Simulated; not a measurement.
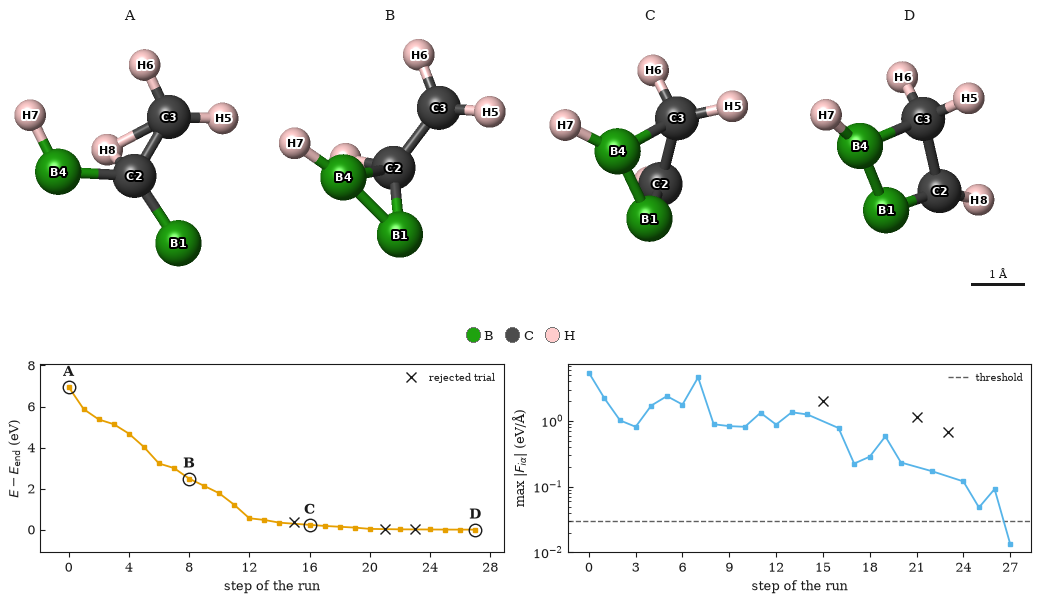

Frames of a relaxation of C$_{2}$H$_{4}$B$_{2}$, marked on the history of the run. Style: ball-and-stick. Shown at a tilt.

It is one of the separated reactants of a reaction.

Computed with an electronic-structure code, RKS PBE-D4/def2-SVP. Settings: force threshold 0.03 eV/Å; at most 250 steps.

Describe the path.

After 24 accepted moves (27 points after the start) the energy has fallen by 6.953 eV. Largest force component: 5.4 eV/Å at the start, 0.013 eV/Å at the end. The line search rejected the trial steps at points 15, 21, 23 of the run. The atom that moves furthest after the best rigid fit is H8 (2.21 Å). Largest moves by element: H 2.21 Å, B 1.51 Å, C 1.13 Å. Near-neighbour distances that change, for instance: B4–H8 1.676 → 3.560 Å, B1–B4 2.749 → 1.585 Å, C3–H8 1.382 → 2.409 Å, C2–B4 1.549 → 2.484 Å. New bonds form: B1–B4 (2.75 → 1.58 Å), C3–B4 (2.52 → 1.66 Å). Bonds break: C2–B4 (1.55 → 2.48 Å). Bond angles that change, for instance: C3–C2–H8 68.8° → 127.0°, B1–C2–C3 113.2° → 77.4°, B1–C2–H8 125.1° → 155.6°. Cost: 33 s on 2 threads of Arm Neoverse V2, on a shared host. From step 0 to 8: B1 moves most (0.84 Å), energy −4.466 eV. From step 8 to 16: H8 moves most (1.04 Å), energy −2.254 eV. From step 16 to 27: H atoms move most (0.83 Å), energy −0.234 eV.

| step | E − E(0), eV | largest force component, eV/Å | note |
| --- | --- | --- | --- |
| 0 | 0.0000 | 5.4425 |  |
| 1 | -1.0816 | 2.2133 |  |
| 2 | -1.5831 | 1.0221 |  |
| 3 | -1.8153 | 0.8174 |  |
| 4 | -2.2732 | 1.7202 |  |
| 5 | -2.9243 | 2.3943 |  |
| 6 | -3.7291 | 1.7825 |  |
| 7 | -3.9527 | 4.6108 |  |
| 8 | -4.4658 | 0.8944 |  |
| 9 | -4.8208 | 0.8362 |  |
| 10 | -5.1802 | 0.8175 |  |
| 11 | -5.7434 | 1.3350 |  |
| 12 | -6.3986 | 0.8839 |  |
| 13 | -6.4810 | 1.3599 |  |
| 14 | -6.6130 | 1.2596 |  |
| 15 | -6.5714 | 1.9999 | rejected |
| 16 | -6.7194 | 0.7827 |  |
| 17 | -6.7722 | 0.2251 |  |
| 18 | -6.8130 | 0.2870 |  |
| 19 | -6.8529 | 0.5837 |  |
| 20 | -6.9170 | 0.2338 |  |
| 21 | -6.9042 | 1.1503 | rejected |
| 22 | -6.9385 | 0.1721 |  |
| 23 | -6.9381 | 0.6800 | rejected |
| 24 | -6.9457 | 0.1206 |  |
| 25 | -6.9504 | 0.0484 |  |
| 26 | -6.9519 | 0.0922 |  |
| 27 | -6.9531 | 0.0135 |  |
